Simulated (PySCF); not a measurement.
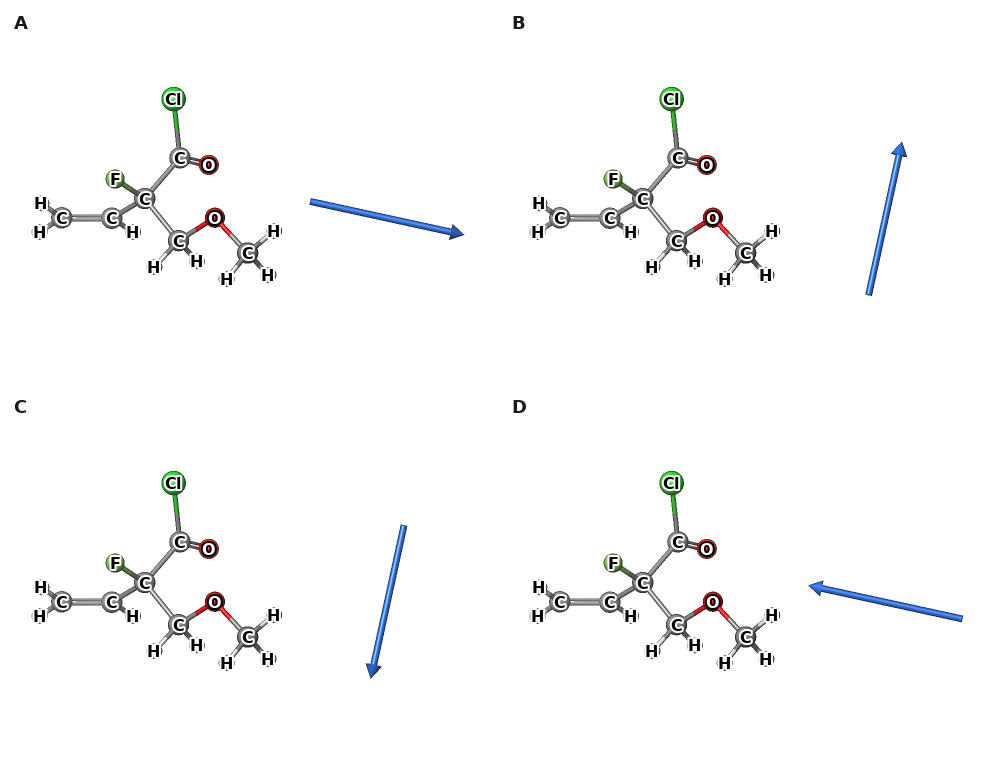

The same molecule four times, each with an arrow. The computed structure is the end point of a GFN2-xTB optimisation. No frequency run is at hand to confirm it as a minimum. Properties computed with PBE0/pcSseg-1, gas phase (PySCF 2.14.0).

**Which arrow points along the dipole moment, from the negative to the positive end?**

C. The dipole moment is 3.50 D.

Cost: the PBE0/pcSseg-1 NMR shielding run behind this (18 atoms in its input) took 3.4 min (wall time) on one thread (processor not recorded).
